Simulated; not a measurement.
# Y/SnS₂/Lu, plane by plane

A film of SnS₂ between Y and Lu, with empty space beyond the electrodes. The atoms were relaxed with PBE with D3(BJ) dispersion.

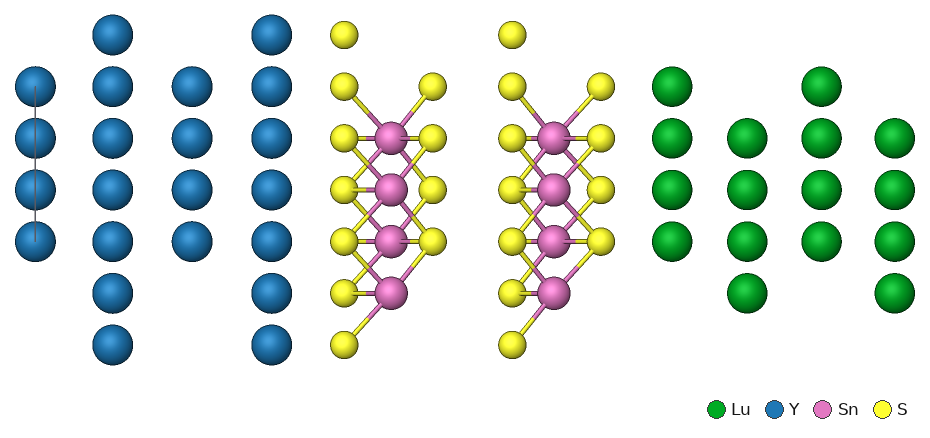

Left to right the picture shows four planes of Y, six planes that each hold Sn or S, and four planes of Lu. From its first to its last plane the SnS₂ film measures 9.09 Å. Next to it the electrodes' nearest planes stand 2.57 Å away on the left and 2.52 Å on the right. To share one net in the plane, the materials are stretched (+) or compressed (−) along the interface: SnS₂ by −0.5 % and Lu by +4.0 %.

| plane | atoms | distance to the next (Å) |
| --- | --- | --- |
| 1 | 1 Y | 2.74 |
| 2 | 1 Y | 2.81 |
| 3 | 1 Y | 2.82 |
| 4 | 1 Y | 2.57 |
| 5 | 1 S | 1.66 |
| 6 | 1 Sn | 1.47 |
| 7 | 1 S | 2.82 |
| 8 | 1 S | 1.47 |
| 9 | 1 Sn | 1.67 |
| 10 | 1 S | 2.52 |
| 11 | 1 Lu | 2.66 |
| 12 | 1 Lu | 2.63 |
| 13 | 1 Lu | 2.59 |
| 14 | 1 Lu |  |

Cost of the run (relaxation of atoms, PBE+D3(BJ), Y2Lu2SnS2, 14 atoms, k-mesh 8×8×1, cutoff 420 eV): 2.4 min of wall time on 4 threads of Arm Neoverse V1, shared host.
